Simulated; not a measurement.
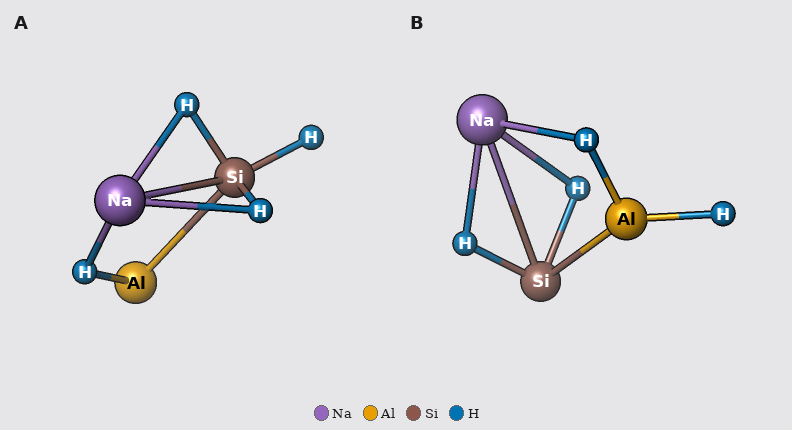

2 stationary structures of one formula. Geometries: PBE0-D4/def2-TZVP. Electronic energies: ωB97M-V/def2-TZVPP, without zero-point energy. No frequency run is at hand to confirm each as a minimum. Each is one conformer, not always the lowest.

Rank them by energy, lowest first.

B is lowest (C1); A lies 15.1 kJ/mol above it.

Give E(B) − E(A) in kJ/mol at these levels too: B3LYP-D4/def2-TZVPP; r2SCAN-D4/def2-TZVPP; PBE0-D4/def2-TZVP; PBE0-D4/def2-TZVPP; RHF-CCSD(T) (frozen core)/def2-TZVPP; PBE-D4/def2-TZVPP; ωB97M-V/def2-TZVPP.

```
                               level  E(B) − E(A) (kJ/mol)
                 B3LYP-D4/def2-TZVPP                  −9.6
                r2SCAN-D4/def2-TZVPP                 −26.2
                   PBE0-D4/def2-TZVP                 −16.9
                  PBE0-D4/def2-TZVPP                 −17.0
RHF-CCSD(T) (frozen core)/def2-TZVPP                 −13.6
                   PBE-D4/def2-TZVPP                 −18.0
                  ωB97M-V/def2-TZVPP                 −15.1
```

Cost: 14 timed runs behind this (inputs of 7 atoms) took 1.9 to 24 s of wall time each (median 3.9 s), on 2 threads of Arm Neoverse V2. Of these: PBE-D4/def2-TZVPP (2 runs), 1.9 s each; CCSD(T)/def2-TZVPP (2 runs), 22 to 24 s each. This isn't a like-for-like benchmark. The hosts were shared, so the times are rough. The program was a development build.
